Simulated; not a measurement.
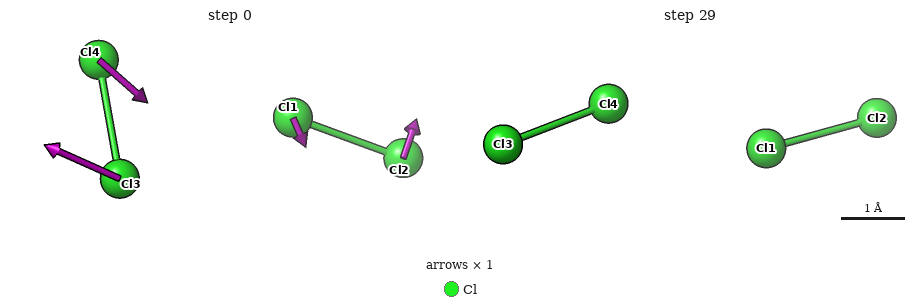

The structure of Cl4 (coarse preliminary run) before (left) and after (right) a relaxation, at one scale. The purple arrows give the displacements, at their true length.

A ball-and-stick model, seen at a tilt.

Level of theory: RKS PBE-D4/def2-SVP.

The input:
```yaml
crystal:
  periodic: [false, false, false]
  atoms:
    - {symbol: Cl, position_ang: [0.157100, 0.201900, -1.085100]}
    - {symbol: Cl, position_ang: [-0.157100, -0.201900, -3.034600]}
    - {symbol: Cl, position_ang: [-0.298700, -0.953500, 1.928400]}
    - {symbol: Cl, position_ang: [0.298700, 0.953500, 2.191300]}
basis:
  gaussian: {orbitals: def2-SVP}
hamiltonian: {xc: pbe, dispersion: d4}
relax: {f_tol: 0.03, max_steps: 250}
```

Launched with:
```bash
dft run in.yaml --threads 4 --pin off --events-out ev --progress --plain --max-ram 9574MiB
```

**Summarise the run.**

The energy falls by 0.116 eV in 26 accepted moves (29 points after the start). The largest force component goes from 0.71 to 0.027 eV/Å. The line search rejected the trial steps at points 8, 17, 20 of the run, counted from 0. The forces were under the threshold at step 6 (counted from 0), but the run went on from there. The largest move after the best rigid fit is that of Cl3, 1.40 Å. Near-neighbour distances that change, for instance: Cl1–Cl4 3.364 → 2.737 Å, Cl1–Cl2 2.016 → 2.084 Å.

Limits of the set-up: the start holds two separate molecules, 3.3 Å apart at their closest, whose relative position is a soft coordinate.

Time and hardware: the run behind this (4 atoms in its input) needed 13 s (wall time) on 4 threads of Arm Neoverse V2. The host was shared with other jobs. The program was a development build.
